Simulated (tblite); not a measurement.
# Sn₃H₈: geometry relaxation

- system: Sn₃H₈, SMILES [SnH3][SnH2][SnH3]
- method: GFN2-xTB geometry optimisation, gas phase (tblite 0.8.0)

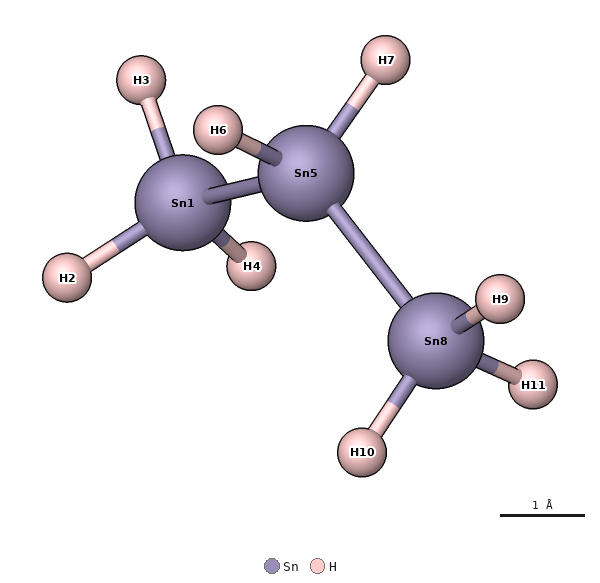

The input geometry (ball-and-stick view, seen at a tilt; atoms are numbered from 1 in the order of the input). Sticks mark near contacts. Bond lengths as drawn: H–Sn 1.65 to 1.69 Å and Sn–Sn 2.72 to 2.74 Å.

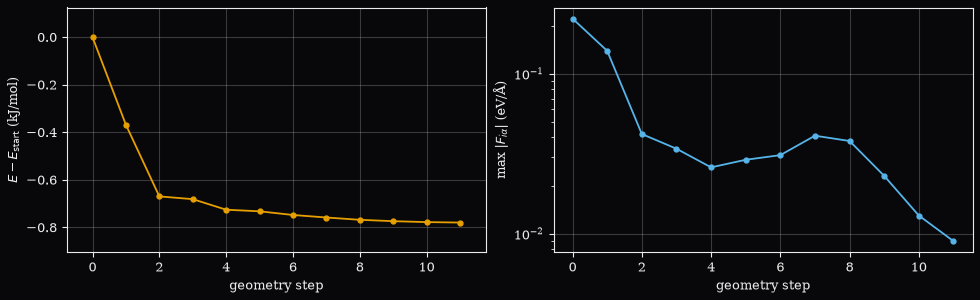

Progress of the relaxation, step by step (steps are counted from 0).

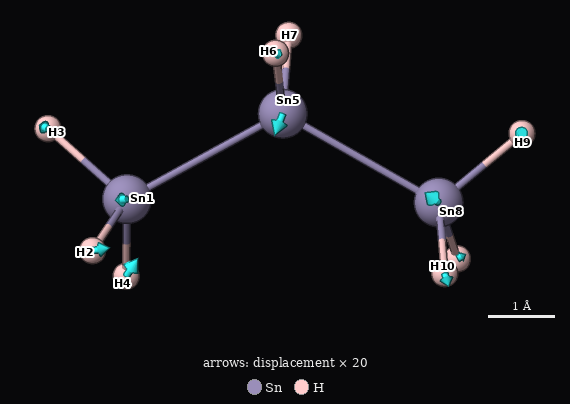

The starting structure with the displacements as teal arrows, magnified 20 times (ball-and-stick view, seen at a tilt). The two geometries are laid on each other by the best rigid fit. The atom that moves furthest after the best rigid fit is Sn5 (0.019 Å). Largest moves by element: Sn 0.019 Å, H 0.018 Å. Among the contacts that change: Sn1–H4 1.688 → 1.667 Å, Sn5–H7 1.669 → 1.685 Å, Sn5–Sn8 2.736 → 2.719 Å, Sn8–H11 1.651 → 1.666 Å. The energy falls by 0.78 kJ/mol in 11 geometry steps. The largest force component goes from 0.22 to 0.009 eV/Å. (Atoms are counted from 1 in the order of the input.)

The input and output of the run follow.

## The input
```
{"job": {"kind": "relax", "xc": "GFN2-xTB", "basis": "xTB"}, "charge": 0, "multiplicity": 1}
Sn    -1.723700     0.324500    -1.646000
H     -1.296200    -0.515500    -3.019200
H     -3.370900     0.147800    -1.497900
H     -1.470300     1.949200    -2.027300
Sn    -0.468700    -0.519200     0.620100
H     -0.624300    -2.194800     0.678900
H     -1.393200    -0.065300     1.933600
Sn     2.139900     0.125200     1.133400
H      2.635100    -0.539400     2.575200
H      3.177200    -0.459200    -0.021300
H      2.405900     1.752100     1.218600
```

The first line tells a small driver script what to run in tblite; the rest is the geometry in Å.

Run as:
```bash
OMP_NUM_THREADS=1 python <driver script> task.json out
```

## The program's output
```
step      E/eV     max force
  0    -281.98986    0.297
  1    -281.99368    0.192
  2    -281.99680    0.055
  3    -281.99692    0.049
  4    -281.99738    0.029
  5    -281.99745    0.029
  6    -281.99761    0.031
  7    -281.99772    0.041
  8    -281.99782    0.038
  9    -281.99788    0.025
 10    -281.99792    0.014
 11    -281.99794    0.010
```

## Trajectory as extended XYZ (Å, eV, eV/Å), 12 frames, from step=0 to step=11
```
11
Properties=species:S:1:pos:R:3:forces:R:3 step=0 energy=-281.98986
Sn   -1.7237    0.3245   -1.6460    0.0100   0.2140  -0.0390
H    -1.2962   -0.5155   -3.0192    0.0260  -0.0250   0.0060
H    -3.3709    0.1478   -1.4979   -0.0290   0.0000   0.0040
H    -1.4703    1.9492   -2.0273   -0.0190  -0.1950   0.0680
Sn   -0.4687   -0.5192    0.6201    0.2170   0.0140  -0.1780
H    -0.6243   -2.1948    0.6789   -0.0010  -0.0080   0.0230
H    -1.3932   -0.0653    1.9336   -0.1030   0.0350   0.1310
Sn    2.1399    0.1252    1.1334   -0.1980  -0.2210   0.0110
H     2.6351   -0.5394    2.5752    0.0010   0.0350  -0.0020
H     3.1772   -0.4592   -0.0213    0.0520  -0.0070  -0.0500
H     2.4059    1.7521    1.2186    0.0440   0.1570   0.0250
11
Properties=species:S:1:pos:R:3:forces:R:3 step=1 energy=-281.99368
Sn   -1.7236    0.3276   -1.6465   -0.0030   0.1390  -0.0340
H    -1.2958   -0.5158   -3.0191    0.0220  -0.0140   0.0170
H    -3.3713    0.1478   -1.4978   -0.0150   0.0040   0.0040
H    -1.4706    1.9464   -2.0264   -0.0120  -0.1380   0.0530
Sn   -0.4656   -0.5190    0.6176    0.1310   0.0180  -0.1310
H    -0.6243   -2.1949    0.6792    0.0020  -0.0060   0.0190
H    -1.3946   -0.0648    1.9354   -0.0650   0.0210   0.0810
Sn    2.1371    0.1221    1.1335   -0.1340  -0.1380   0.0000
H     2.6351   -0.5389    2.5751    0.0020   0.0250   0.0100
H     3.1779   -0.4593   -0.0220    0.0420  -0.0060  -0.0400
H     2.4066    1.7543    1.2189    0.0290   0.0940   0.0210
11
Properties=species:S:1:pos:R:3:forces:R:3 step=2 energy=-281.99680
Sn   -1.7237    0.3335   -1.6479   -0.0270  -0.0120  -0.0170
H    -1.2949   -0.5164   -3.0184    0.0150   0.0050   0.0320
H    -3.3719    0.1479   -1.4976    0.0080   0.0110   0.0040
H    -1.4711    1.9405   -2.0241    0.0040  -0.0160   0.0200
Sn   -0.4599   -0.5183    0.6120   -0.0320   0.0170  -0.0420
H    -0.6242   -2.1951    0.6800    0.0080   0.0020   0.0090
H    -1.3974   -0.0639    1.9389    0.0050  -0.0030  -0.0100
Sn    2.1314    0.1162    1.1336   -0.0050   0.0040  -0.0160
H     2.6352   -0.5379    2.5755    0.0020   0.0090   0.0250
H     3.1797   -0.4595   -0.0238    0.0200  -0.0020  -0.0190
H     2.4078    1.7583    1.2198    0.0020  -0.0160   0.0130
11
Properties=species:S:1:pos:R:3:forces:R:3 step=3 energy=-281.99692
Sn   -1.7241    0.3336   -1.6483   -0.0250  -0.0150  -0.0130
H    -1.2947   -0.5164   -3.0179    0.0150   0.0030   0.0280
H    -3.3718    0.1481   -1.4976    0.0040   0.0110   0.0030
H    -1.4711    1.9400   -2.0237    0.0040  -0.0110   0.0180
Sn   -0.4601   -0.5180    0.6112   -0.0340   0.0140  -0.0330
H    -0.6241   -2.1951    0.6802    0.0080   0.0050   0.0080
H    -1.3975   -0.0639    1.9389    0.0080  -0.0030  -0.0140
Sn    2.1310    0.1160    1.1333    0.0010   0.0040  -0.0140
H     2.6352   -0.5377    2.5759    0.0000   0.0100   0.0210
H     3.1801   -0.4596   -0.0241    0.0170  -0.0010  -0.0160
H     2.4079    1.7582    1.2201    0.0010  -0.0170   0.0120
11
Properties=species:S:1:pos:R:3:forces:R:3 step=4 energy=-281.99738
Sn   -1.7269    0.3331   -1.6501   -0.0070  -0.0060   0.0070
H    -1.2928   -0.5160   -3.0145    0.0160  -0.0110   0.0000
H    -3.3714    0.1493   -1.4972   -0.0250   0.0060   0.0010
H    -1.4707    1.9376   -2.0212    0.0050   0.0070   0.0110
Sn   -0.4628   -0.5162    0.6062   -0.0160  -0.0060   0.0090
H    -0.6232   -2.1947    0.6813    0.0070   0.0170   0.0010
H    -1.3972   -0.0640    1.9381    0.0120  -0.0020  -0.0260
Sn    2.1299    0.1153    1.1318    0.0160  -0.0150  -0.0010
H     2.6353   -0.5364    2.5784   -0.0120   0.0170  -0.0090
H     3.1824   -0.4597   -0.0262    0.0040   0.0060   0.0000
H     2.4083    1.7571    1.2216    0.0010  -0.0110   0.0080
11
Properties=species:S:1:pos:R:3:forces:R:3 step=5 energy=-281.99745
Sn   -1.7276    0.3328   -1.6503   -0.0040  -0.0010   0.0080
H    -1.2922   -0.5161   -3.0139    0.0160  -0.0140  -0.0040
H    -3.3717    0.1497   -1.4971   -0.0290   0.0050   0.0000
H    -1.4705    1.9373   -2.0206    0.0040   0.0060   0.0110
Sn   -0.4636   -0.5160    0.6055   -0.0030  -0.0080   0.0120
H    -0.6229   -2.1943    0.6815    0.0060   0.0160   0.0000
H    -1.3969   -0.0641    1.9374    0.0080  -0.0010  -0.0220
Sn    2.1300    0.1150    1.1314    0.0100  -0.0180  -0.0010
H     2.6351   -0.5359    2.5788   -0.0130   0.0160  -0.0120
H     3.1828   -0.4596   -0.0266    0.0030   0.0060   0.0020
H     2.4084    1.7566    1.2220    0.0020  -0.0090   0.0070
11
Properties=species:S:1:pos:R:3:forces:R:3 step=6 energy=-281.99761
Sn   -1.7292    0.3322   -1.6506   -0.0010   0.0070   0.0090
H    -1.2904   -0.5168   -3.0125    0.0130  -0.0150  -0.0090
H    -3.3732    0.1506   -1.4969   -0.0310   0.0030  -0.0030
H    -1.4701    1.9368   -2.0189    0.0030   0.0040   0.0090
Sn   -0.4655   -0.5157    0.6041    0.0290  -0.0060   0.0090
H    -0.6221   -2.1931    0.6819    0.0020   0.0080  -0.0010
H    -1.3961   -0.0643    1.9355   -0.0030   0.0040  -0.0080
Sn    2.1305    0.1139    1.1306   -0.0050  -0.0140  -0.0040
H     2.6344   -0.5343    2.5792   -0.0120   0.0110  -0.0120
H     3.1840   -0.4593   -0.0275    0.0020   0.0050   0.0040
H     2.4086    1.7554    1.2232    0.0010  -0.0070   0.0050
11
Properties=species:S:1:pos:R:3:forces:R:3 step=7 energy=-281.99772
Sn   -1.7303    0.3319   -1.6506   -0.0020   0.0040   0.0070
H    -1.2890   -0.5175   -3.0119    0.0090  -0.0120  -0.0060
H    -3.3748    0.1512   -1.4969   -0.0240   0.0020  -0.0050
H    -1.4697    1.9366   -2.0175    0.0020   0.0050   0.0080
Sn   -0.4661   -0.5156    0.6034    0.0410  -0.0010   0.0040
H    -0.6215   -2.1921    0.6822    0.0000  -0.0010  -0.0010
H    -1.3956   -0.0643    1.9340   -0.0080   0.0070   0.0010
Sn    2.1307    0.1128    1.1301   -0.0110  -0.0020  -0.0080
H     2.6336   -0.5330    2.5792   -0.0090   0.0050  -0.0070
H     3.1848   -0.4590   -0.0280    0.0030   0.0030   0.0040
H     2.4088    1.7544    1.2240    0.0000  -0.0100   0.0020
11
Properties=species:S:1:pos:R:3:forces:R:3 step=8 energy=-281.99782
Sn   -1.7314    0.3318   -1.6504   -0.0050  -0.0040   0.0030
H    -1.2873   -0.5186   -3.0114    0.0030  -0.0060   0.0010
H    -3.3771    0.1519   -1.4969   -0.0120   0.0020  -0.0070
H    -1.4693    1.9365   -2.0160    0.0020   0.0060   0.0060
Sn   -0.4657   -0.5156    0.6029    0.0380   0.0050  -0.0030
H    -0.6209   -2.1911    0.6825   -0.0010  -0.0100  -0.0010
H    -1.3953   -0.0642    1.9325   -0.0090   0.0080   0.0080
Sn    2.1307    0.1116    1.1294   -0.0100   0.0120  -0.0100
H     2.6326   -0.5316    2.5790   -0.0060  -0.0030   0.0000
H     3.1856   -0.4586   -0.0283    0.0030   0.0010   0.0040
H     2.4090    1.7533    1.2249   -0.0020  -0.0130   0.0000
11
Properties=species:S:1:pos:R:3:forces:R:3 step=9 energy=-281.99788
Sn   -1.7321    0.3317   -1.6502   -0.0070  -0.0080   0.0000
H    -1.2862   -0.5193   -3.0112   -0.0010  -0.0010   0.0060
H    -3.3788    0.1523   -1.4971   -0.0030   0.0030  -0.0080
H    -1.4690    1.9366   -2.0150    0.0010   0.0060   0.0040
Sn   -0.4647   -0.5156    0.6026    0.0230   0.0070  -0.0060
H    -0.6206   -2.1907    0.6826    0.0000  -0.0130   0.0000
H    -1.3953   -0.0640    1.9317   -0.0060   0.0080   0.0070
Sn    2.1305    0.1110    1.1288   -0.0030   0.0170  -0.0080
H     2.6318   -0.5308    2.5787   -0.0050  -0.0070   0.0030
H     3.1861   -0.4583   -0.0284    0.0040  -0.0010   0.0030
H     2.4091    1.7524    1.2254   -0.0030  -0.0100  -0.0020
11
Properties=species:S:1:pos:R:3:forces:R:3 step=10 energy=-281.99792
Sn   -1.7326    0.3315   -1.6500   -0.0060  -0.0080   0.0000
H    -1.2857   -0.5198   -3.0110   -0.0030   0.0020   0.0080
H    -3.3799    0.1526   -1.4973    0.0020   0.0030  -0.0080
H    -1.4688    1.9368   -2.0144    0.0000   0.0020   0.0040
Sn   -0.4636   -0.5155    0.6024    0.0050   0.0050  -0.0050
H    -0.6204   -2.1907    0.6826    0.0010  -0.0110   0.0000
H    -1.3954   -0.0636    1.9314   -0.0010   0.0060   0.0030
Sn    2.1304    0.1111    1.1283    0.0050   0.0130  -0.0030
H     2.6312   -0.5305    2.5786   -0.0050  -0.0070   0.0020
H     3.1865   -0.4581   -0.0283    0.0040  -0.0010   0.0020
H     2.4091    1.7516    1.2257   -0.0030  -0.0030  -0.0020
11
Properties=species:S:1:pos:R:3:forces:R:3 step=11 energy=-281.99794
Sn   -1.7329    0.3313   -1.6499   -0.0030  -0.0030   0.0010
H    -1.2855   -0.5200   -3.0108   -0.0040   0.0010   0.0070
H    -3.3802    0.1528   -1.4976    0.0020   0.0020  -0.0080
H    -1.4687    1.9369   -2.0140   -0.0010  -0.0010   0.0040
Sn   -0.4630   -0.5153    0.6022   -0.0040   0.0010  -0.0020
H    -0.6203   -2.1909    0.6826    0.0030  -0.0070   0.0000
H    -1.3955   -0.0634    1.9314    0.0030   0.0050   0.0000
Sn    2.1304    0.1114    1.1280    0.0090   0.0050   0.0010
H     2.6309   -0.5305    2.5786   -0.0060  -0.0060  -0.0010
H     3.1867   -0.4581   -0.0283    0.0040  -0.0010   0.0020
H     2.4090    1.7513    1.2257   -0.0020   0.0040  -0.0020
```

## Key numbers

```json
{"quantity": "outcome", "value": "converged"}
{"quantity": "total energy", "value": "−281.9979 eV"}
{"quantity": "hardware", "value": "1 CPU thread, shared host"}
{"quantity": "peak memory", "value": "0.18 GiB"}
```

Time and hardware: the GFN2-xTB geometry optimisation behind this (11 atoms in its input) needed 0.07 s on one thread of Arm Neoverse V1. The machine was shared with other jobs, which can slow a run.
